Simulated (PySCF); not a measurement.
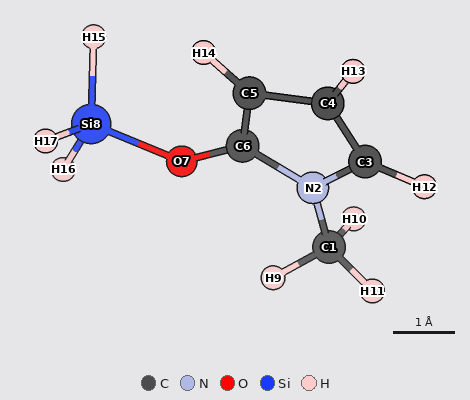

Figure 1. The structure (ball-and-stick view, seen at a tilt; atoms are numbered from 1 in the order of the input).

**Excited-state calculation of C$_{5}$H$_{9}$NOSi**

- system: C$_{5}$H$_{9}$NOSi, SMILES Cn1cccc1O[SiH3]
- method: TDDFT wB97X-D/def2-SVPD, vertical, gas phase, core orbitals frozen in the response (PySCF 2.14.0)

The geometry comes from this level: GFN2-xTB. It belongs to a series of runs on one base structure; here: constitutional isomer.

### The program's output
```
coarse grid: 14784 points
cycle   1  E = -614.8150458516  dE =  1.696e+00  |g| = 6.415e-01  |ddm| = 7.757e+00
cycle   2  E = -614.8163990345  dE = -1.353e-03  |g| = 6.908e-01  |ddm| = 2.049e+00
cycle   3  E = -614.9039060104  dE = -8.751e-02  |g| = 7.090e-02  |ddm| = 9.322e-01
cycle   4  E = -614.9047883313  dE = -8.823e-04  |g| = 3.718e-02  |ddm| = 2.043e-01
cycle   5  E = -614.9051118677  dE = -3.235e-04  |g| = 6.446e-03  |ddm| = 9.667e-02
cycle   6  E = -614.9051217446  dE = -9.877e-06  |g| = 1.939e-03  |ddm| = 2.319e-02
final grid: 138520 points
cycle   7  E = -614.9944180960  dE = -9.623e-05  |g| = 6.029e-03  |ddm| = 2.082e-01
cycle   8  E = -614.9944189064  dE = -8.104e-07  |g| = 6.150e-03  |ddm| = 3.026e-02
cycle   9  E = -614.9944264009  dE = -7.495e-06  |g| = 6.338e-04  |ddm| = 8.703e-03
cycle  10  E = -614.9944264833  dE = -8.236e-08  |g| = 4.061e-04  |ddm| = 2.088e-03
cycle  11  E = -614.9944265201  dE = -3.686e-08  |g| = 6.706e-05  |ddm| = 1.167e-03
cycle  12  E = -614.9944265217  dE = -1.542e-09  |g| = 1.989e-05  |ddm| = 2.721e-04
cycle  13  E = -614.9944265218  dE = -1.451e-10  |g| = 1.000e-05  |ddm| = 8.945e-05
```

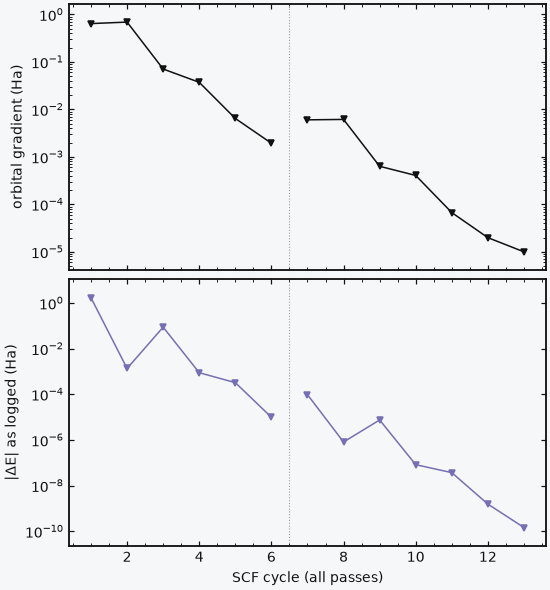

Figure 2. Convergence of the self-consistent field: orbital gradient and size of the energy change against the SCF cycle. The dotted line marks the change from a coarse to the final integration grid. The first 6 cycles use a coarse grid, the final grid takes over at cycle 7, and the field converges after 13 cycles in all.

```
converged SCF energy = -614.9944265218

Static polarisability (au): isotropic 93.100, principal 68.288 99.959 111.054

Singlet excitations
state   eV       nm        f      main configurations
  1   5.3877    230.1   0.00028   H->L 0.88
  2   6.1265    202.4   0.12956   H->L+3 0.38, H->L+2 0.27, H->L+1 0.15
  3   6.1964    200.1   0.10734   H->L+3 0.49, H->L+1 0.18, H->L+2 0.10
  4   6.4639    191.8   0.00432   H->L+4 0.68, H->L+2 0.20
  5   6.6520    186.4   0.03563   H->L+1 0.32, H->L+2 0.23, H->L+4 0.17
  6   6.6946    185.2   0.01054   H->L+8 0.46, H-1->L+3 0.30
  7   6.8240    181.7   0.00727   H-1->L 0.71
  8   6.9320    178.9   0.00320   H->L+5 0.69, H->L+1 0.14

Triplet excitations (Tamm-Dancoff, eV): 4.4160 5.3524 5.4749
```

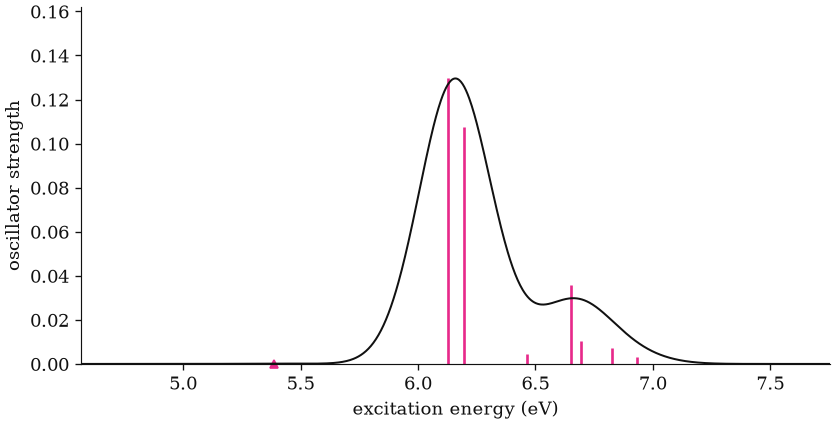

Figure 3. Computed excitations as sticks (degenerate states added up, dark ones marked on the axis), with a Gaussian envelope of 0.35 eV full width at half maximum, scaled to the tallest. Of the 8 states the lowest lies at 5.39 eV (f = 0.000); the strongest line is at 6.13 eV, or 202 nm (f = 0.130).

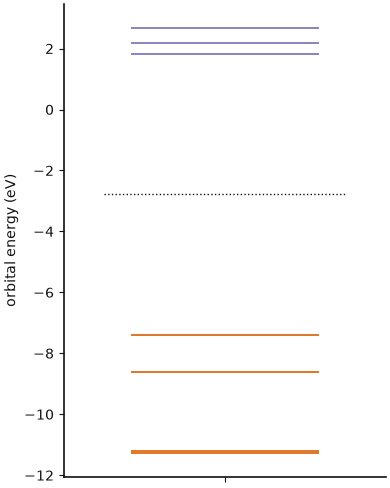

Figure 4. Orbital energies near the frontier; the dotted line parts filled from empty levels, and levels within 0.02 eV of each other stand side by side. Highest filled −7.39 eV, lowest empty 1.82 eV, 9.21 eV apart.

The run was set up as follows.

### Input
```
{"job": {"kind": "uv", "xc": "wB97X-D", "basis": "def2-SVPD", "nstates": 8, "ntriplets": 3}, "charge": 0, "multiplicity": 1}
C     -1.462896    -1.522213    -0.664128
N     -1.070343    -0.185457    -0.317436
C     -1.876352     0.916145    -0.285552
C     -1.137374     1.987413     0.128090
C      0.175151     1.526995     0.365269
C      0.176348     0.187057     0.084628
O      1.147041    -0.741332     0.137303
Si     2.719019    -0.618434     0.534635
H     -0.611103    -2.045127    -1.098799
H     -1.796006    -2.074740     0.219673
H     -2.276222    -1.489613    -1.388227
H     -2.908566     0.847732    -0.565465
H     -1.486666     2.993133     0.250857
H      1.017795     2.098353     0.698776
H      2.877780    -0.133047     1.905966
H      3.084694    -2.016766     0.365500
H      3.420701     0.281932    -0.380999
```

The first line tells a small driver script what to run in PySCF; the rest is the geometry in Å.

Launch command:
```bash
OMP_NUM_THREADS=1 python <driver script> task.json out
```

### Results in brief

```csv
quantity,value
outcome,converged
total energy,−614.994427 hartree
HOMO,−7.39 eV
LUMO,1.82 eV
dipole moment,1.49 D
mean polarisability,93.10 a.u.
lowest singlet excitation,5.39 eV
hardware,"1 CPU thread, shared host"
wall time,91 s
peak memory,1.1 GiB
```

Hardware used: one thread of Arm Neoverse N1. The machine was shared with other jobs.
